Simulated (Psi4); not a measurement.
**Single-point calculation, with input and output: AlNH4O2 (part 1 of 2)**

System: AlNH4O2.
Method: MP2/def2-TZVP, UHF (Psi4 1.11).

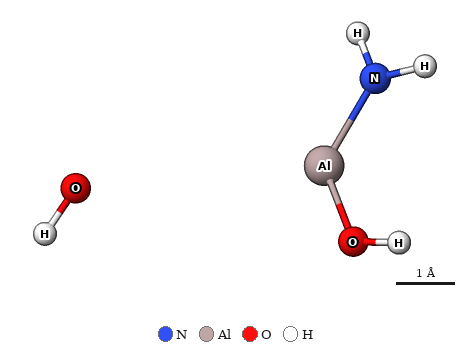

*The input geometry (ball-and-stick view, seen at a tilt). Sticks mark near contacts.*

Bond lengths as drawn: Al–N 1.76 Å, Al–O 1.69 Å, H–N 1.01 Å and H–O 0.95 to 0.96 Å.

Input file (calc.py):
```python
import psi4

psi4.set_memory('1600 MB')
psi4.set_num_threads(1)
psi4.core.set_output_file('alh4no2.out', False)

molecule = psi4.geometry("""
N
Al 1 1.759589
O 2 1.694853 1 123.56696
O 2 5.0753 3 118.81137 1 179.99969
H 1 1.005194 2 125.96494 3 0.00581
H 1 1.006487 5 110.52471 2 179.99265
H 3 0.954268 2 124.75787 1 0.00327
H 4 0.955095 2 122.20024 3 0.00329
symmetry c1
""")

psi4.set_options({
    'basis': 'def2-TZVP',
    'reference': 'uhf',
    'guess_mix': True,
    'num_frozen_docc': 8,
})

psi4.set_options({'reference': 'uhf', 'stability_analysis': 'follow', 'max_attempts': 5})
psi4.energy("scf")
psi4.set_options({'stability_analysis': 'none', 'guess': 'read', 'guess_mix': False})

energy_value = psi4.energy("mp2")
print(f'total energy {energy_value:.8f} hartree = {energy_value * 27.211386:.5f} eV')
```

Launch command:
```bash
python calc.py
```

Log:
```
=> Loading Basis Set <=

    Name: DEF2-TZVP
    Role: ORBITAL
    Keyword: BASIS

         ---------------------------------------------------------
                                   SCF
                              UHF Reference
                        1 Threads,   1525 MiB Core
         ---------------------------------------------------------

  ==> Geometry <==

    Molecular point group: c1
    Full point group: C1

    Geometry (in Angstrom), charge = 0, multiplicity = 1:

       Center              X                  Y                   Z               Mass
    ------------   -----------------  -----------------  -----------------  -----------------
         N            0.000002562244    -0.670810305454    -2.112872384448    14.003074004430
         AL           0.000002562244    -0.670810305454    -0.353283384448    26.981538530000
         O            0.000002562244    -2.083029990681     0.583819732753    15.994914619570
         O           -0.000021498525     3.826049081541     1.999783920798    15.994914619570
         H           -0.000079937763    -1.484390718890    -2.703212863919     1.007825032230
         H            0.000208577502     0.168384549577    -2.668541381258     1.007825032230
         H            0.000047306711    -2.969824294997     0.231366507977     1.007825032230
         H            0.000020388820     3.902290590741     2.951831025486     1.007825032230

  Running in c1 symmetry.

  Rotational constants: A =      0.20714  B =      0.03959  C =      0.03324 [cm^-1]
  Rotational constants: A =   6209.80498  B =   1186.99138  C =    996.51047 [MHz]
  Nuclear repulsion =  124.169053815730862

  Charge       = 0
  Multiplicity = 1
  Electrons    = 40
  Nalpha       = 20
  Nbeta        = 20

  ==> Algorithm <==

  SCF Algorithm Type is DF.
  DIIS enabled.
  MOM disabled.
  Fractional occupation disabled.
  Guess Type is SAD.
  Energy threshold   = 1.00e-06
  Density threshold  = 1.00e-06
  Integral threshold = 1.00e-12

  ==> Primary Basis <==

  Basis Set: DEF2-TZVP
    Blend: DEF2-TZVP
    Number of shells: 62
    Number of basis functions: 154
    Number of Cartesian functions: 174
    Spherical Harmonics?: true
    Max angular momentum: 3

   => Loading Basis Set <=

    Name: (DEF2-TZVP AUX)
    Role: JKFIT
    Keyword: DF_BASIS_SCF

  ==> Integral Setup <==

  DFHelper Memory: AOs need 0.065 GiB; user supplied 1.118 GiB.
  SCF_SUBTYPE=INCORE selected. In-core MEM_DF algorithm will be used.
  Using in-core AOs.

  ==> MemDFJK: Density-Fitted J/K Matrices <==

    J tasked:                   Yes
    K tasked:                   Yes
    wK tasked:                   No
    Memory [MiB]:              1144
    Algorithm:                 Core
    Schwarz Cutoff:           1E-12
    Mask sparsity (%):      22.6935
    Fitting Condition:        1E-10

   => Auxiliary Basis Set <=

  Basis Set: (DEF2-TZVP AUX)
    Blend: DEF2-UNIVERSAL-JKFIT
    Number of shells: 137
    Number of basis functions: 431
    Number of Cartesian functions: 514
    Spherical Harmonics?: true
    Max angular momentum: 4

  Minimum eigenvalue in the overlap matrix is 4.1002236459E-03.
  Reciprocal condition number of the overlap matrix is 6.6187735393E-04.
    Using symmetric orthogonalization.

  ==> Pre-Iterations <==

  SCF Guess: Superposition of Atomic Densities via on-the-fly atomic UHF (no occupation information).

   -------------------------
    Irrep   Nso     Nmo
   -------------------------
     A        154     154
   -------------------------
    Total     154     154
   -------------------------

  ==> Iterations <==

                           Total Energy        Delta E     RMS |[F,P]|

   @DF-UHF iter SAD:  -446.61864414814892   -4.46619e+02   0.00000e+00
  Mixing beta HOMO/LUMO orbitals (20,21)
   @DF-UHF iter   1:  -447.96293758730104   -1.34429e+00   6.29713e-03 ADIIS/DIIS
   @DF-UHF iter   2:  -445.62495935814775    2.33798e+00   1.24968e-02 ADIIS/DIIS
   @DF-UHF iter   3:  -442.82520032695533    2.79976e+00   1.88751e-02 ADIIS/DIIS
   @DF-UHF iter   4:  -447.94621700362057   -5.12102e+00   6.32605e-03 ADIIS/DIIS
   @DF-UHF iter   5:  -448.26651850852051   -3.20302e-01   2.54859e-03 ADIIS/DIIS
   @DF-UHF iter   6:  -448.33233835777577   -6.58198e-02   8.40467e-04 ADIIS/DIIS
   @DF-UHF iter   7:  -448.34888770272062   -1.65493e-02   2.33987e-04 ADIIS/DIIS
   @DF-UHF iter   8:  -448.35574909190206   -6.86139e-03   4.92648e-04 ADIIS/DIIS
   @DF-UHF iter   9:  -448.35829072058624   -2.54163e-03   3.89034e-04 ADIIS/DIIS
   @DF-UHF iter  10:  -448.36098006944326   -2.68935e-03   1.54688e-04 ADIIS/DIIS
   @DF-UHF iter  11:  -448.36160744352958   -6.27374e-04   2.00895e-05 DIIS
   @DF-UHF iter  12:  -448.36161970723356   -1.22637e-05   1.17866e-05 DIIS
   @DF-UHF iter  13:  -448.36162225029460   -2.54306e-06   6.44034e-06 DIIS
   @DF-UHF iter  14:  -448.36162413185019   -1.88156e-06   6.65968e-06 DIIS
   @DF-UHF iter  15:  -448.36162215241870    1.97943e-06   2.70863e-06 DIIS
   @DF-UHF iter  16:  -448.36162259615469   -4.43736e-07   2.73537e-06 DIIS
   @DF-UHF iter  17:  -448.36162000319769    2.59296e-06   1.44911e-06 DIIS
   @DF-UHF iter  18:  -448.36161946571440    5.37483e-07   6.95470e-07 DIIS
  Energy and wave function converged.

    Negative totally symmetric eigenvalue detected: -0.272051
    Wavefunction unstable!
    Lowest UHF->UHF stability eigenvalues:
       A -0.272051

    Rotating orbitals by 0.5 * pi / 2 radians along unstable eigenvector.
    Running SCF again with the rotated orbitals.
   @DF-UHF iter  19:  -448.24742801682476   -4.48247e+02   3.18021e-03 ADIIS/DIIS
   @DF-UHF iter  20:  -448.49121355089500   -2.43786e-01   1.92743e-03 ADIIS/DIIS
   @DF-UHF iter  21:  -448.52734854218886   -3.61350e-02   2.64871e-04 ADIIS/DIIS
   @DF-UHF iter  22:  -448.53007958034379   -2.73104e-03   9.55472e-05 DIIS
   @DF-UHF iter  23:  -448.53039281162074   -3.13231e-04   4.09383e-05 DIIS
   @DF-UHF iter  24:  -448.53046629955526   -7.34879e-05   2.33196e-05 DIIS
   @DF-UHF iter  25:  -448.53048948042340   -2.31809e-05   1.21948e-05 DIIS
   @DF-UHF iter  26:  -448.53049747068309   -7.99026e-06   8.19007e-06 DIIS
   @DF-UHF iter  27:  -448.53050353907690   -6.06839e-06   3.95954e-06 DIIS
   @DF-UHF iter  28:  -448.53050503075804   -1.49168e-06   1.59762e-06 DIIS
   @DF-UHF iter  29:  -448.53050516342262   -1.32665e-07   5.93383e-07 DIIS
    Wavefunction stable under totally symmetric rotations.
    Lowest totally symmetric eigenvalue: 0.000318
    Lowest UHF->UHF stability eigenvalues:
       A 0.000318

    Stability analysis over.

  ==> Post-Iterations <==

   @Spin Contamination Metric:   1.007703614E+00
   @S^2 Expected:                0.000000000E+00
   @S^2 Observed:                1.007703614E+00
   @S   Expected:                0.000000000E+00
   @S   Observed:                0.000000000E+00

    Orbital Energies [Eh]
    ---------------------

    Alpha Occupied:

       1A    -58.455654     2A    -20.628864     3A    -20.524845
       4A    -15.518969     5A     -4.867836     6A     -3.185853
       7A     -3.185240     8A     -3.179653     9A     -1.386177
      10A     -1.292194    11A     -1.103077    12A     -0.679584
      13A     -0.668393    14A     -0.651991    15A     -0.637448
      16A     -0.572542    17A     -0.555417    18A     -0.503208
      19A     -0.491227    20A     -0.399753

    Alpha Virtual:

      21A      0.054094    22A      0.123872    23A      0.124800
      24A      0.142416    25A      0.146022    26A      0.209808
      27A      0.212231    28A      0.217486    29A      0.315810
      30A      0.325546    31A      0.345658    32A      0.358240
      33A      0.376735    34A      0.382247    35A      0.395920
      36A      0.518568    37A      0.541096    38A      0.559137
      39A      0.563462    40A      0.570244    41A      0.584529
      42A      0.607092    43A      0.623790    44A      0.638150
      45A      0.681668    46A      0.699740    47A      0.710934
      48A      0.722135    49A      0.733973    50A      0.777002
      51A      0.784835    52A      0.865212    53A      0.905080
      54A      0.917970    55A      0.948178    56A      0.949427
      57A      0.959516    58A      1.009487    59A      1.027214
      60A      1.042441    61A      1.045303    62A      1.047625
      63A      1.306550    64A      1.309093    65A      1.331919
      66A      1.383874    67A      1.443467    68A      1.476176
      69A      1.557793    70A      1.644700    71A      1.678506
      72A      1.683033    73A      1.684147    74A      1.708926
      75A      1.817428    76A      1.825333    77A      1.881855
      78A      1.972487    79A      2.011898    80A      2.131630
      81A      2.174280    82A      2.227443    83A      2.230440
      84A      2.242711    85A      2.303479    86A      2.315685
      87A      2.336575    88A      2.365968    89A      2.370863
      90A      2.403530    91A      2.497624    92A      2.578759
      93A      2.622404    94A      2.724978    95A      2.732583
      96A      2.787484    97A      2.886264    98A      2.910583
      99A      2.933427   100A      2.948197   101A      2.979601
     102A      3.039524   103A      3.128815   104A      3.134477
     105A      3.199417   106A      3.292089   107A      3.517266
     108A      3.636884   109A      3.792567   110A      4.056375
     111A      4.219101   112A      4.352186   113A      4.547703
     114A      4.676239   115A      4.701166   116A      4.822002
     117A      5.071995   118A      5.230592   119A      5.241376
     120A      5.460788   121A      5.483215   122A      5.505126
     123A      5.505480   124A      5.517856   125A      5.518025
     126A      5.599253   127A      5.623184   128A      5.631900
     129A      5.664340   130A      5.763465   131A      5.775765
     132A      5.831613   133A      5.907979   134A      5.940221
     135A      6.136334   136A      6.598597   137A      6.636105
     138A      6.662577   139A      6.762517   140A      6.789021
     141A      6.828134   142A      6.906921   143A      7.021996
     144A      7.082403   145A      7.283463   146A      7.404243
     147A      7.553116   148A      8.181244   149A      9.902370
     150A     10.100443   151A     10.490515   152A     33.044327
     153A     44.598934   154A     45.020010

    Beta Occupied:

       1A    -58.461126     2A    -20.588943     3A    -20.526622
       4A    -15.521642     5A     -4.877875     6A     -3.193976
       7A     -3.190131     8A     -3.189243     9A     -1.296747
      10A     -1.229326    11A     -1.108699    12A     -0.681419
      13A     -0.640794    14A     -0.635626    15A     -0.588444
      16A     -0.508353    17A     -0.507853    18A     -0.491181
      19A     -0.398804    20A     -0.300617

    Beta Virtual:

      21A      0.085632    22A      0.099168    23A      0.118615
      24A      0.129169    25A      0.143993    26A      0.203902
      27A      0.204760    28A      0.208615    29A      0.267943
      30A      0.291921    31A      0.312564    32A      0.329921
      33A      0.360978    34A      0.372649    35A      0.381264
      36A      0.502124    37A      0.542822    38A      0.560318
      39A      0.569130    40A      0.596870    41A      0.606684
      42A      0.615655    43A      0.628508    44A      0.675750
      45A      0.693981    46A      0.701976    47A      0.709400
      48A      0.718810    49A      0.755540    50A      0.769921
      51A      0.778802    52A      0.852156    53A      0.880688
      54A      0.912259    55A      0.934419    56A      0.936330
      57A      0.943185    58A      0.984753    59A      1.010181
      60A      1.027271    61A      1.029696    62A      1.035075
      63A      1.299817    64A      1.304862    65A      1.314062
      66A      1.377643    67A      1.477118    68A      1.504275
      69A      1.553064    70A      1.643386    71A      1.674668
      72A      1.704804    73A      1.765424    74A      1.766754
      75A      1.816023    76A      1.838839    77A      1.877996
      78A      1.969294    79A      2.010444    80A      2.127459
      81A      2.172674    82A      2.221596    83A      2.227693
      84A      2.236395    85A      2.284566    86A      2.313607
      87A      2.366094    88A      2.368749    89A      2.374930
      90A      2.413034    91A      2.496217    92A      2.576345
      93A      2.621958    94A      2.721336    95A      2.729932
      96A      2.785287    97A      2.906756    98A      2.949272
      99A      2.972410   100A      2.978367   101A      3.041212
     102A      3.084617   103A      3.128604   104A      3.133541
     105A      3.195919   106A      3.290710   107A      3.514731
     108A      3.636185   109A      3.787694   110A      4.077571
     111A      4.218062   112A      4.349538   113A      4.544591
     114A      4.675833   115A      4.700994   116A      4.820306
     117A      5.069981   118A      5.229300   119A      5.238801
     120A      5.456780   121A      5.479243   122A      5.547589
     123A      5.547655   124A      5.577639   125A      5.577641
     126A      5.598695   127A      5.622653   128A      5.631017
     129A      5.662932   130A      5.762846   131A      5.829774
     132A      5.841677   133A      5.907751   134A      5.939102
     135A      6.135048   136A      6.663428   137A      6.734932
     138A      6.735873   139A      6.788528   140A      6.846634
     141A      6.855516   142A      6.906091   143A      7.020569
     144A      7.080542   145A      7.280828   146A      7.425918
     147A      7.550852   148A      8.171452   149A      9.898931
     150A     10.089940   151A     10.487836   152A     33.042057
     153A     44.620606   154A     45.018472

    Final Occupation by Irrep:
              A
    DOCC [    20 ]
    SOCC [     0 ]
    NA   [    20 ]
    NB   [    20 ]

  @DF-UHF Final Energy:  -448.53050516342262

   => Energetics <=

    Nuclear Repulsion Energy =            124.1690538157308623
    One-Electron Energy =                -868.9738203247036381
    Two-Electron Energy =                 296.2742613455501441
    Total Energy =                       -448.5305051634226174

  UHF NO Occupations:
  HONO-2 :   18  A 1.9993387
  HONO-1 :   19  A 1.9980003
  HONO-0 :   20  A 1.0220761
  LUNO+0 :   21  A 0.9779239
  LUNO+1 :   22  A 0.0019997
  LUNO+2 :   23  A 0.0006613
  LUNO+3 :   24  A 0.0005218

Computation Completed

Properties will be evaluated at   0.000000,   0.000000,   0.000000 [a0]

Properties computed using the SCF density matrix

 Multipole Moments:

 ------------------------------------------------------------------------------------
     Multipole            Electronic (a.u.)      Nuclear  (a.u.)        Total (a.u.)
 ------------------------------------------------------------------------------------

 L = 1.  Multiply by 2.5417464519 to convert [e a0] to [Debye]
 Dipole X            :         -0.0000759            0.0001816            0.0001057
 Dipole Y            :         -0.4256228            0.2728892           -0.1527336
 Dipole Z            :          1.5748034           -1.7055122           -0.1307088
 Magnitude           :                                                    0.2010282

 ------------------------------------------------------------------------------------

	total time  =          5 seconds =       0.08 minutes
```

Cost: the Psi4 run behind this (8 atoms in its input) took 6.6 s of wall time on one thread of Intel Xeon 6975P-C (Granite Rapids). The host was shared, so the time is rough.
